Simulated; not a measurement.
# Structure of AlGa₇N₈

AlGa₇N₈, cubic, space group F4̄3m (No. 216), with a = 8.964 Å. Cell and atoms were relaxed with r²SCAN.

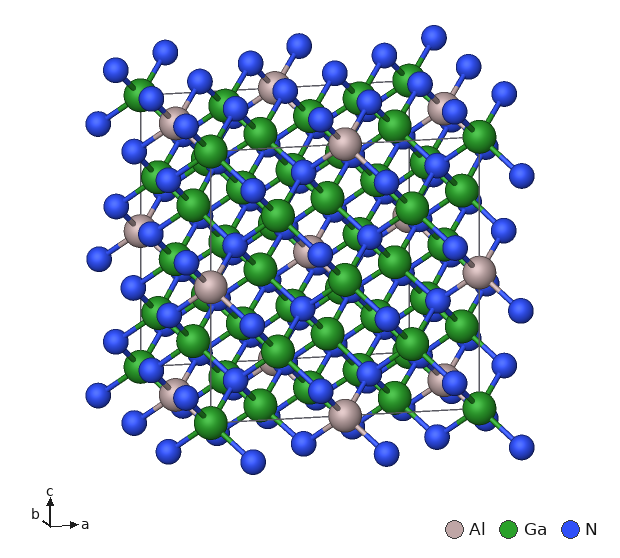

The frame is the conventional cell. Atoms beyond the cell are drawn where they complete the neighbours of those inside.

Each Al has four N neighbours, 1.90 Å away, at the corners of a regular tetrahedron. Around each Ga lie four N, at the corners of a regular tetrahedron, 1.94–1.95 Å away. No two AlN₄ tetrahedra have an atom in common. The GaN₄ tetrahedra share corners with one another. The bonds link all atoms into one three-dimensional net.

The conventional cell holds 4 formula units in 720.3 Å³, which makes a density of 5.78 g/cm³. The structure was constructed for the calculation and doesn't come from an experiment.

The run (cell relaxation, r2SCAN, AlGa7N8, 16 atoms, k-mesh 6×6×6, cutoff 600 eV) took 2.6 min on 4 threads of Intel Xeon at 2.50GHz (Skylake/Cascade Lake), shared host.
